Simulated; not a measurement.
# Puckered GeSe bilayer (AB) in a perpendicular field, part 3 of 3

Aim: how the puckered GeSe bilayer (AB) screens a field along its normal, and what the field does to its bands. A positive field points along +c.

Plane-wave DFT, PBE-D3(BJ), built-in PAW.

So far, gap along the path (eV): step 3 (single point, field 0, start network) 1.15; step 7 (field -0.1 V/Å) 1.14; step 8 (field 0.2 V/Å) 1.11; step 9 (field -0.2 V/Å) 1.11; step 10 (field 0.3 V/Å) 1.07.

## 11. Atoms held, field -0.3 V/Å

Contents of input.yaml:

```yaml
crystal:
  lattice:
    - [4.3158741467, 0.0, 0.0]
    - [0.0, 3.9295510464, 0.0]
    - [0.0, 0.0, 26.071278662]
  atoms:
    - { symbol: Ge, position: [0.0459451738, 0.0, 0.3452074644] }
    - { symbol: Se, position: [0.4524343159, 0.5, 0.3458589317] }
    - { symbol: Se, position: [0.9536181761, 0.0, 0.4412433424] }
    - { symbol: Ge, position: [0.5480023341, 0.5, 0.4427654303] }
    - { symbol: Ge, position: [0.0480023341, 0.5, 0.5572345697] }
    - { symbol: Se, position: [0.4536181761, 0.0, 0.5587566576] }
    - { symbol: Se, position: [0.9524343159, 0.5, 0.6541410683] }
    - { symbol: Ge, position: [0.5459451738, 0.0, 0.6547925356] }
kpoints:
  mp_grid: { grid: [10, 12, 1] }
  band_path:
    path:
      - [0, 0, 0]
      - [0.5, 0, 0]
      - [0.5, 0.5, 0]
      - [0, 0, 0]
      - [0, 0.5, 0]
      - [0.5, 0.5, 0]
    npoints: 16
hamiltonian:
  xc: pbe
  dispersion: d3bj
scf:
  occupations: { method: fermi_dirac, width: 0.02585 }
  convergence: { dr2_threshold: 1.0e-10 }
efield:
  axis: 3
  dipole_correction: true
  ramp_position: 0.9551
  ramp_width: 0.0899
  amplitude: -0.3
output:
  write_potential: true
  write_density: true
  volumetric_format: npy
```

The run is started by

```bash
> dft run input.yaml --threads 4 --pin off --max-ram 8192MiB --backend cpu --events-out ev --progress --plain --runs-dir out
```

Numbers of over 12 decimals in the logs are rounded to 6 here.

The program printed:

```text
[...]
Crystal: 8 atoms, lattice volume = 442.154 Å³
Basis set: ecut = 420 eV, 8661 PW (Γ)
Bands: 72, of which v1, the nominal top of the filled ones, is band 60 counted from 1 (59 counted from 0)
Symmetry: 2 space group operations
k-points: 42 of 120 (time reversal used)
[...]
k-point 0: bands = [... 56 lower, -0.8707, -0.7324, 0.2341, 0.4023, 2.0862, 3.3922, 3.5777, 3.6797, ... 8 higher]
  k-point 1: bands = [... 56 lower, -0.8036, -0.6295, 0.2405, 0.3987, 2.0906, 3.4591, 3.7477, 3.8857, ... 8 higher]
  k-point 2: bands = [... 56 lower, -0.5620, -0.4456, 0.2191, 0.3441, 2.1224, 3.3580, 3.6694, 3.7504, ... 8 higher]
  k-point 41: bands = [... 56 lower, -0.9041, -0.8989, -0.7683, -0.7528, 3.7991, 3.9146, 3.9199, 4.1130, ... 8 higher]
[key lines of the parts left out:]
SCF converged after 13 iterations
Free energy (F): -39060.309314 eV
Fermi energy:    1.449526 eV
Dipole field:    D = -0.117222 V/Å  (p = -0.286431 e·Å, saw-weighted, corrected)
```

The job ended after 1.8 min (4 threads of Arm Neoverse V1, shared host; peak memory 1.8 GiB).

The dipole is -0.286 e·Å, and the gap 1.072 eV.

## 12. Single point, field 0.4 V/Å

input.yaml, as its differences from that of step 11:

```diff
@@ -34,5 +34,5 @@
   dipole_correction: true
-  ramp_position: 0.9551
-  ramp_width: 0.0899
-  amplitude: -0.3
+  ramp_position: 0.9195
+  ramp_width: 0.1611
+  amplitude: 0.4
 output:
```

The program printed:

```text
[...]
Crystal: 8 atoms, lattice volume = 442.154 Å³
Basis set: ecut = 420 eV, 8661 PW (Γ)
Bands: 72, of which v1, the nominal top of the filled ones, is band 60 counted from 1 (59 counted from 0)
Symmetry: 2 space group operations
k-points: 42 of 120 (time reversal used)
[...]
k-point 0: bands = [... 56 lower, -0.8523, -0.7241, 0.2101, 0.4192, 2.0706, 3.3637, 3.5516, 3.6889, ... 8 higher]
  k-point 1: bands = [... 56 lower, -0.8204, -0.6172, 0.2172, 0.4156, 2.0754, 3.4291, 3.7299, 3.8877, ... 8 higher]
  k-point 2: bands = [... 56 lower, -0.5859, -0.4324, 0.1985, 0.3612, 2.1084, 3.3446, 3.6413, 3.7515, ... 8 higher]
  k-point 41: bands = [... 56 lower, -0.9299, -0.9263, -0.7491, -0.7319, 3.7754, 3.8831, 3.9292, 4.1403, ... 8 higher]
[key lines of the parts left out:]
SCF converged after 15 iterations
Free energy (F): -39060.342736 eV
Fermi energy:    1.446979 eV
Dipole field:    D = 0.156347 V/Å  (p = 0.382034 e·Å, saw-weighted, corrected)
```

Wall time 1.9 min (4 threads); peak memory 1.8 GiB; 7.5 min of CPU time.

The dipole is 0.382 e·Å, and the gap 1.030 eV.

## 13. Atoms held, field -0.4 V/Å

input.yaml, as its differences from that of step 12:

```diff
@@ -36,3 +36,3 @@
   ramp_width: 0.1611
-  amplitude: 0.4
+  amplitude: -0.4
 output:
```

The program printed:

```text
[...]
Crystal: 8 atoms, lattice volume = 442.154 Å³
Basis set: ecut = 420 eV, 8661 PW (Γ)
Bands: 72, of which v1, the nominal top of the filled ones, is band 60 counted from 1 (59 counted from 0)
Symmetry: 2 space group operations
k-points: 42 of 120 (time reversal used)
[...]
k-point 0: bands = [... 56 lower, -0.8517, -0.7235, 0.2107, 0.4198, 2.0712, 3.3643, 3.5523, 3.6895, ... 8 higher]
  k-point 1: bands = [... 56 lower, -0.8198, -0.6166, 0.2179, 0.4163, 2.0760, 3.4297, 3.7305, 3.8883, ... 8 higher]
  k-point 2: bands = [... 56 lower, -0.5853, -0.4317, 0.1992, 0.3619, 2.1090, 3.3453, 3.6419, 3.7521, ... 8 higher]
  k-point 41: bands = [... 56 lower, -0.9293, -0.9257, -0.7485, -0.7313, 3.7760, 3.8837, 3.9299, 4.1409, ... 8 higher]
[key lines of the parts left out:]
SCF converged after 15 iterations
Free energy (F): -39060.342736 eV
Fermi energy:    1.447614 eV
Dipole field:    D = -0.156347 V/Å  (p = -0.382034 e·Å, saw-weighted, corrected)
```

Elapsed: 1.9 min, on 4 threads; peak memory 1.8 GiB; 7.6 min of CPU time.

The dipole is -0.382 e·Å, and the gap 1.030 eV.

## 14. Response, atoms held

This step: plane-wave DFT, PBE-D3(BJ), built-in PAW; response to a field along the normal, atoms held.

The dipoles give the slope, and the difference of two potentials shows where the field is screened.

Numbers from this step:

```
equivalent conductor thickness p/(ε₀AE) : 10.18 Å
distance between the outer atoms        : 8.071 Å
```

The dipole of the cell by applied field:

| applied field (V/Å) | dipole of the cell (e·Å) |
| --- | --- |
| -0.400 | -0.382 |
| -0.300 | -0.286 |
| -0.200 | -0.191 |
| -0.100 | -0.0954 |
| -0.050 | -0.0477 |
| 0.000 | -4.7e-7 |
| 0.050 | 0.0477 |
| 0.100 | 0.0954 |
| 0.200 | 0.191 |
| 0.300 | 0.286 |
| 0.400 | 0.382 |

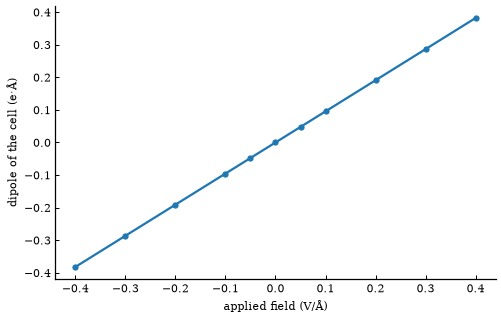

Dipole of the cell, plotted against applied field.

Local field over the applied field, running mean. From the potentials at -0.05 and 0.05 V/Å; running mean over 2.8 Å. The local field over applied field by z:

| z (Å) | local field over applied field |
| --- | --- |
| 6 | 0.946 |
| 8 | 0.396 |
| 10 | 0.0392 |
| 12 | 0.115 |
| 14 | 0.119 |
| 16 | 0.0395 |
| 18 | 0.374 |
| 20 | 0.939 |
| 22 | 0.999 |

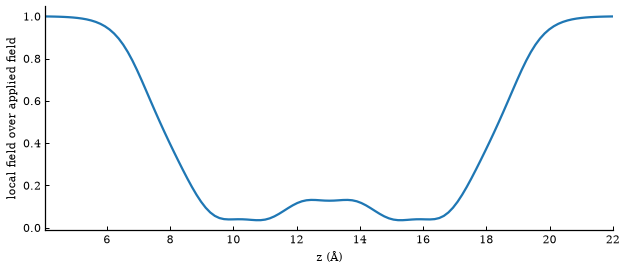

Local field over applied field against z.

The induced electron density oscillates, so the rows of the table below give means over windows of 1.74 Å about each position, cut where the curve ends. Its maxima inside the range that stand out by 2 % of the span (Å: e/Å³ per V/Å): 8.0: 0.00421, 9.7: 5.5e-4, 11.4: 6.4e-4, 13.6: 0.00211, 15.4: 5.2e-4, 16.9: 5.9e-4. Its minima: 9.1: -5.9e-4, 10.7: -5.2e-4, 12.5: -0.00211, 14.6: -6.4e-4, 16.4: -5.5e-4, 18.1: -0.00421.

Electrons, planar mean, per unit field. Table of induced electron density by z; means over each step:

| z (Å) | induced electron density (e/Å³ per V/Å) |
| --- | --- |
| 4.93 | 3.6e-5 |
| 6.67 | 0.00110 |
| 8.41 | 0.00186 |
| 10.15 | -1.6e-5 |
| 11.89 | -6.0e-4 |
| 13.63 | 7.5e-4 |
| 15.37 | -6.8e-5 |
| 17.11 | -6.7e-4 |
| 18.85 | -0.00227 |
| 20.59 | -1.2e-4 |

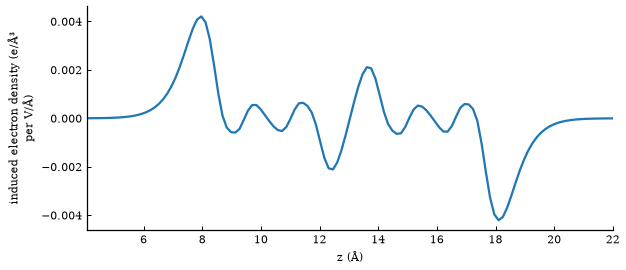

Induced electron density against z.

The smaller of the gaps on the path and on the k-mesh, counted as 0 under 0.03 eV. Table of gap by applied field:

| applied field (V/Å) | gap (eV) |
| --- | --- |
| -0.400 | 1.03 |
| -0.300 | 1.07 |
| -0.200 | 1.11 |
| -0.100 | 1.14 |
| -0.050 | 1.15 |
| 0.000 | 1.15 |
| 0.050 | 1.15 |
| 0.100 | 1.14 |
| 0.200 | 1.11 |
| 0.300 | 1.07 |
| 0.400 | 1.03 |

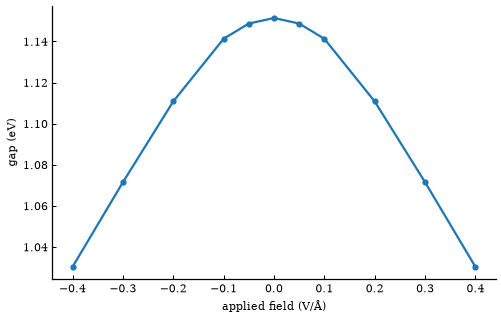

Gap against applied field.

By hand: between -0.05 and 0.05 V/Å the dipole changes by 0.09543 e·Å, a slope of 0.9543 e·Å²/V. A perfect conductor of thickness t has p = ε₀AEt, so t = 180.95 × 0.9543 / 16.959 = 10.18 Å (e/ε₀ = 180.95 V·Å, A in Å²).

The induced dipole is that of a conductor 10.18 Å thick.

## 15. What came out

```yaml
gap_without_field: 1.15 eV
ionisation_energy_upper_face: 4.61 eV
electron_affinity_upper_face: 3.46 eV
equivalent_conductor_thickness_atoms_held: 10.2 Å
```

What this shows: The induced dipole equals that of a perfect conductor 10.18 Å thick, while the outer atoms lie 8.07 Å apart; an out-of-plane ε follows only once a thickness t is chosen, by 1 − 1/ε = 10.18 Å / t. The gap goes from 1.15 eV to 1.03 eV at -0.4 V/Å. With the field reversed the gap is 1.03 eV at 0.4 V/Å. Semilocal functionals give gaps that are too small, and excitons are not included. Spin-orbit coupling is left out.

[Logs are printed without paths, hosts, clocks, repeated set-up lines and the standing remarks that a program may print on its own settings, such as how far it seeks lower states.]

[Hosts, paths, dates, database ids (printed as entryN), source tags and the programs' standing remarks are cut or masked in the printed files.]

[Maps of the electrostatic potential energy from the program leave out the sawtooth potential of an applied field or a dipole correction, so their vacuum need not be flat; planar profiles and work functions include it.]
